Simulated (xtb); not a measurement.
# Geometry relaxation of C2H4Sn (part 1 of 3)

- system: C2H4Sn (Sn(CCH)H3), SMILES [H][Sn]([H])([H])[C]#C
- method: GFN1-xTB, ALPB solvent aniline (xtb 6.7.1)

The geometry comes from this level: GFN2-xTB.

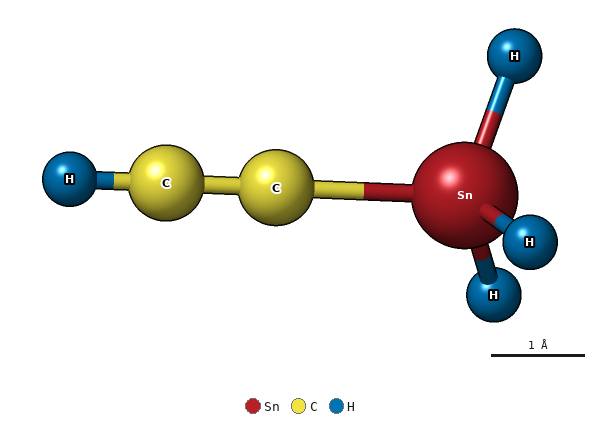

**Figure 1.** The input geometry (ball-and-stick view, seen at a tilt). Sticks mark near contacts.

**Key numbers**

| quantity | value |
| --- | --- |
| outcome | converged |
| electrons treated | 16 |
| total energy | −8.782470 hartree |
| dispersion energy | −0.001772 hartree |
| solvation energy | −0.008013 hartree |
| basis functions | 26 |
| HOMO | −12.29 eV |
| LUMO | −6.07 eV |
| dipole moment | 0.88 D |
| hardware | 1 thread of Arm Neoverse V1, 24 GiB of memory available, shared host |
| peak memory | 0.078 GiB |

**The input (coord)**
```
$coord angs
    -0.0073300    -0.0061200    -1.1504700  Sn
    -0.0015100     0.0049800     0.9091500  C
     0.0090300     0.0140600     2.1102100  C
     0.0200100     0.0199300     3.1627900  H
     1.5576800    -0.0088000    -1.6764000  H
    -0.7937400     1.3435200    -1.6853200  H
    -0.7841400    -1.3675700    -1.6699600  H
$end
```

Launch command:
```bash
xtb coord --alpb aniline reference --pop --cma -o --gfn 1 --parallel 1 | tee out.txt
```

**Output**
```
* xtb version 6.7.1
   ID    Z sym.   atoms
    1   50 Sn     1
    2    6 C      2, 3
    3    1 H      4-7

           -------------------------------------------------
          |                Calculation Setup                |
           -------------------------------------------------

          program call               : xtb coord --alpb aniline reference --pop --cma -o --gfn 1 --parallel 1
          coordinate file            : coord
          omp threads                :                     1

           -------------------------------------------------
          |                 G F N 1 - x T B                 |
           -------------------------------------------------

      * Hamiltonian:
        H0-scaling (s, p, d)           1.850000    2.250000    2.000000
        zeta-weighting                 0.000000
      * Dispersion:
        s8                             2.400000
        a1                             0.630000
        a2                             5.000000
        s9                             0.000000
      * Repulsion:
        kExp                           1.500000
        rExp                           1.000000
      * Coulomb:
        alpha                          2.000000
        third order                    atomic
        anisotropic                    false
      * Halogen bond correction:
        rad-scale                      1.300000
        damping                        0.440000

      * Solvation model:               ALPB
        Solvent                        aniline
        Parameter file                 internal GFN1-xTB/ALPB
        Dielectric constant                6.8882E+00
        Reference state                gsolv=reference [X=1]
        Free energy shift                  1.8005E-03 Eh       1.1299E+00 kcal/mol
        Temperature                        2.9815E+02 K
        Density                            1.0200E+00 kg/L
        Solvent mass                       9.3130E+01 g/mol
        Interaction kernel             P16
        Born radius scaling (c1)           1.4887E+00
        Born radii integrator          GBOBC
        Born offset                        0.0000E+00 a0       0.0000E+00 AA
        H-bond correction              true
        Ion screening                  false
        Surface tension                    1.0000E-05 Eh       1.5569E+01 dyn/cm
        Grid points                               230 per atom

          ...................................................
          :                      SETUP                      :
          :.................................................:
          :  # basis functions                  26          :
          :  # atomic orbitals                  25          :
          :  # shells                           15          :
          :  # electrons                        16          :
          :  # halogen bonds                     0          :
          :  max. iterations                   250          :
          :  Hamiltonian                  GFN1-xTB          :
          :  restarted?                      false          :
          :  GBSA solvation                   true          :
          :  PC potential                    false          :
          :  electronic temp.          300.0000000     K    :
          :  accuracy                    1.0000000          :
          :  -> integral cutoff          0.2500000E+02      :
          :  -> integral neglect         0.1000000E-07      :
          :  -> SCF convergence          0.1000000E-05 Eh   :
          :  -> wf. convergence          0.2000000E-04 e    :
          :  Broyden damping             0.4000000          :
          :  net charge                          0          :
          :  unpaired electrons                  0          :
          ...................................................

 iter      E             dE          RMSdq      gap      omega  full diag
   1     -8.9175812 -0.891758E+01  0.694E+00    5.76       0.0  T
   2     -8.9356747 -0.180935E-01  0.410E+00    6.19       1.0  T
   3     -8.9357355 -0.607113E-04  0.523E-01    6.23       1.0  T
   4     -8.9360514 -0.315996E-03  0.912E-02    6.22       1.0  T
   5     -8.9360729 -0.214510E-04  0.146E-02    6.22       2.6  T
   6     -8.9360732 -0.327172E-06  0.216E-03    6.22      17.5  T
   7     -8.9360732 -0.684094E-08  0.940E-04    6.22      40.2  T
   8     -8.9360732 -0.947484E-09  0.794E-05    6.22     476.0  T
   9     -8.9360732 -0.135714E-11  0.338E-06    6.22   11190.3  T

   *** convergence criteria satisfied after 9 iterations ***

         #    Occupation            Energy/Eh            Energy/eV
      -------------------------------------------------------------
         1        2.0000           -0.9207850             -25.0558
         2        2.0000           -0.6249852             -17.0067
         3        2.0000           -0.5641014             -15.3500
         4        2.0000           -0.4815125             -13.1026
         5        2.0000           -0.4812926             -13.0966
         6        2.0000           -0.4718674             -12.8402
         7        2.0000           -0.4534137             -12.3380
         8        2.0000           -0.4533481             -12.3362 (HOMO)
         9                         -0.2247964              -6.1170 (LUMO)
        10                         -0.2247317              -6.1153
        11                         -0.1599895              -4.3535
        12                         -0.1183318              -3.2200
        13                         -0.1181340              -3.2146
       ...                                ...                  ...
        25                          1.3400431              36.4644
      -------------------------------------------------------------
                  HL-Gap            0.2285517 Eh            6.2192 eV
             Fermi-level           -0.3390722 Eh           -9.2266 eV

 SCC (total)                   0 d,  0 h,  0 min,  0.003 sec
 SCC setup                      ...        0 min,  0.000 sec (  3.670%)
 Dispersion                     ...        0 min,  0.000 sec (  0.472%)
 classical contributions        ...        0 min,  0.000 sec (  0.183%)
 integral evaluation            ...        0 min,  0.001 sec ( 23.818%)
 iterations                     ...        0 min,  0.001 sec ( 29.657%)
 molecular gradient             ...        0 min,  0.001 sec ( 38.852%)
 printout                       ...        0 min,  0.000 sec (  2.265%)

         :::::::::::::::::::::::::::::::::::::::::::::::::::::
         ::                     SUMMARY                     ::
         :::::::::::::::::::::::::::::::::::::::::::::::::::::
         :: total energy              -8.782245360511 Eh    ::
         :: w/o Gsasa/hb/shift        -8.775529046237 Eh    ::
         :: gradient norm              0.011082269752 Eh/a0 ::
         :: HOMO-LUMO gap              6.219207362530 eV    ::
         ::.................................................::
         :: SCC energy                -8.936073232266 Eh    ::
         :: -> electrostatic           0.001462235783 Eh    ::
         :: -> Gsolv                  -0.007859408844 Eh    ::
         ::    -> Gelec               -0.001143094570 Eh    ::
         ::    -> Gsasa               -0.008374654166 Eh    ::
         ::    -> Ghb                 -0.000142206114 Eh    ::
         ::    -> Gshift               0.001800546006 Eh    ::
         :: repulsion energy           0.155599769951 Eh    ::
         :: dispersion energy         -0.001771898197 Eh    ::
         :: halogen bond corr.         0.000000000000 Eh    ::
         :: add. restraining           0.000000000000 Eh    ::
         :: total charge               0.000000000000 e     ::
         :::::::::::::::::::::::::::::::::::::::::::::::::::::

      -----------------------------------------------------------
     |                   =====================                   |
     |                        A N C O P T                        |
     |                   =====================                   |
     |               Approximate Normal Coordinate               |
     |                Rational Function Optimizer                |
      -----------------------------------------------------------

          ...................................................
          :                      SETUP                      :
          :.................................................:
          :   optimization level            normal          :
          :   max. optcycles                   200          :
          :   ANC micro-cycles                  20          :
          :   degrees of freedom                15          :
          :.................................................:
          :   RF solver                   davidson          :
          :   write xtbopt.log                true          :
          :   linear?                        false          :
          :   energy convergence         0.5000000E-05 Eh   :
          :   grad. convergence          0.1000000E-02 Eh/α :
          :   maximum RF displ.          1.0000000          :
          :   Hlow (freq-cutoff)         0.1000000E-01      :
          :   Hmax (freq-cutoff)         5.0000000          :
          :   S6 in model hess.         20.0000000          :
          ...................................................

generating ANC from exact Hessian ...
Using Lindh-Hessian (1995)
 Shifting diagonal of input Hessian by    9.8945456179811344E-003
 Lowest  eigenvalues of input Hessian
    0.000000    0.000000    0.000000    0.000000    0.000000    0.000000
    0.010000    0.010026    0.012237    0.013098    0.013657    0.013806
    0.014306    0.083575    0.100442    0.233562    0.265373    0.271005
 Highest eigenvalues
    0.233562    0.265373    0.271005    0.509628    0.678664    2.312734

........................................................................
.............................. CYCLE    1 ..............................
........................................................................

 iter      E             dE          RMSdq      gap      omega  full diag
   1     -8.9360732 -0.893607E+01  0.109E-07    6.22       0.0  T
   2     -8.9360732 -0.177636E-14  0.410E-08    6.22  100000.0  T
   3     -8.9360732 -0.532907E-14  0.558E-09    6.22  100000.0  T
     SCC iter.                  ...        0 min,  0.000 sec
     gradient                   ...        0 min,  0.001 sec
 * total energy  :    -8.7822454 Eh     change       -0.3552714E-13 Eh
   gradient norm :     0.0110822 Eh/α   predicted     0.0000000E+00 (-100.00%)
   displ. norm   :     0.1048477 α      lambda       -0.6101893E-03
   maximum displ.:     0.0931748 α      in ANC's #6, #10, #7, ...

........................................................................
.............................. CYCLE    2 ..............................
........................................................................

 iter      E             dE          RMSdq      gap      omega  full diag
   1     -8.9325996 -0.893260E+01  0.979E-02    6.23       0.0  T
   2     -8.9326631 -0.634990E-04  0.398E-02    6.22       1.0  T
   3     -8.9326669 -0.383771E-05  0.156E-02    6.22       2.4  T
   4     -8.9326674 -0.419623E-06  0.480E-03    6.22       7.9  T
   5     -8.9326674 -0.193524E-07  0.134E-03    6.22      28.3  T
   6     -8.9326674 -0.863404E-09  0.245E-04    6.22     154.0  T
   7     -8.9326674 -0.112887E-10  0.212E-05    6.22    1779.3  T
   8     -8.9326674 -0.147793E-11  0.792E-07    6.22   47731.8  T
     SCC iter.                  ...        0 min,  0.001 sec
     gradient                   ...        0 min,  0.001 sec
 * total energy  :    -8.7823963 Eh     change       -0.1509504E-03 Eh
   gradient norm :     0.0046919 Eh/α   predicted    -0.3084480E-03 ( 104.34%)
   displ. norm   :     0.0779221 α      lambda       -0.1612314E-03
   maximum displ.:     0.0757833 α      in ANC's #6, #7, #2, ...

........................................................................
.............................. CYCLE    3 ..............................
........................................................................

 iter      E             dE          RMSdq      gap      omega  full diag
   1     -8.9332034 -0.893320E+01  0.394E-02    6.21       0.0  T
   2     -8.9332131 -0.974025E-05  0.143E-02    6.22       2.6  T
   3     -8.9332137 -0.547143E-06  0.534E-03    6.22       7.1  T
   4     -8.9332137 -0.547091E-07  0.191E-03    6.22      19.8  T
   5     -8.9332137 -0.266758E-08  0.771E-04    6.22      49.0  T
   6     -8.9332137 -0.174964E-09  0.970E-05    6.22     389.7  T
   7     -8.9332137 -0.462563E-11  0.427E-06    6.22    8857.6  T
     SCC iter.                  ...        0 min,  0.001 sec
     gradient                   ...        0 min,  0.001 sec
 * total energy  :    -8.7824624 Eh     change       -0.6604093E-04 Eh
   gradient norm :     0.0016854 Eh/α   predicted    -0.8110565E-04 (  22.81%)
   displ. norm   :     0.0392736 α      lambda       -0.2122371E-04
   maximum displ.:     0.0228881 α      in ANC's #1, #7, #6, ...

........................................................................
.............................. CYCLE    4 ..............................
........................................................................

 iter      E             dE          RMSdq      gap      omega  full diag
   1     -8.9335737 -0.893357E+01  0.181E-02    6.22       0.0  T
   2     -8.9335745 -0.842377E-06  0.798E-03    6.22       4.7  T
   3     -8.9335746 -0.987639E-07  0.214E-03    6.22      17.7  T
   4     -8.9335746 -0.570981E-08  0.865E-04    6.22      43.7  T
   5     -8.9335746 -0.251550E-09  0.190E-04    6.22     199.2  T
   6     -8.9335746 -0.170974E-10  0.237E-05    6.22    1592.5  T
     SCC iter.                  ...        0 min,  0.001 sec
     gradient                   ...        0 min,  0.001 sec
 * total energy  :    -8.7824509 Eh     change        0.1140227E-04 Eh
   gradient norm :     0.0022156 Eh/α   predicted    -0.1061916E-04 (-193.13%)
   displ. norm   :     0.0284192 α      lambda       -0.3112080E-04
   maximum displ.:     0.0199087 α      in ANC's #1, #3, #6, ...

........................................................................
.............................. CYCLE    5 ..............................
........................................................................

 iter      E             dE          RMSdq      gap      omega  full diag
   1     -8.9335295 -0.893353E+01  0.995E-03    6.22       0.0  T
   2     -8.9335298 -0.314897E-06  0.363E-03    6.22      10.4  T
   3     -8.9335298 -0.342839E-07  0.819E-04    6.22      46.2  T
   4     -8.9335298 -0.163486E-08  0.208E-04    6.22     181.4  T
   5     -8.9335298 -0.371472E-10  0.974E-05    6.22     388.0  T
   6     -8.9335298 -0.243361E-11  0.118E-05    6.22    3208.1  T
     SCC iter.                  ...        0 min,  0.001 sec
     gradient                   ...        0 min,  0.001 sec
 * total energy  :    -8.7824639 Eh     change       -0.1294026E-04 Eh
   gradient norm :     0.0015889 Eh/α   predicted    -0.1557310E-04 (  20.35%)
   displ. norm   :     0.0376146 α      lambda       -0.2064230E-04
   maximum displ.:     0.0252803 α      in ANC's #7, #6, #1, ...

........................................................................
.............................. CYCLE    6 ..............................
........................................................................

 iter      E             dE          RMSdq      gap      omega  full diag
   1     -8.9329753 -0.893298E+01  0.203E-02    6.21       0.0  T
   2     -8.9329763 -0.103512E-05  0.902E-03    6.21       4.2  T
   3     -8.9329764 -0.122279E-06  0.245E-03    6.21      15.4  T
   4     -8.9329765 -0.686600E-08  0.100E-03    6.21      37.8  T
   5     -8.9329765 -0.340956E-09  0.216E-04    6.21     174.6  T
   6     -8.9329765 -0.225029E-10  0.265E-05    6.21    1424.6  T
   7     -8.9329765 -0.635936E-12  0.194E-06    6.21   19505.9  T
     SCC iter.                  ...        0 min,  0.001 sec
     gradient                   ...        0 min,  0.001 sec
 * total energy  :    -8.7824510 Eh     change        0.1288336E-04 Eh
   gradient norm :     0.0025598 Eh/α   predicted    -0.1032782E-04 (-180.16%)
   displ. norm   :     0.0224695 α      lambda       -0.2785799E-04
   maximum displ.:     0.0198500 α      in ANC's #7, #1, #2, ...

........................................................................
.............................. CYCLE    7 ..............................
........................................................................
```

Cost: the xtb run behind this (7 atoms in its input) took 0.05 s on one thread of Arm Neoverse V1. The machine was shared with other jobs, which can slow a run.
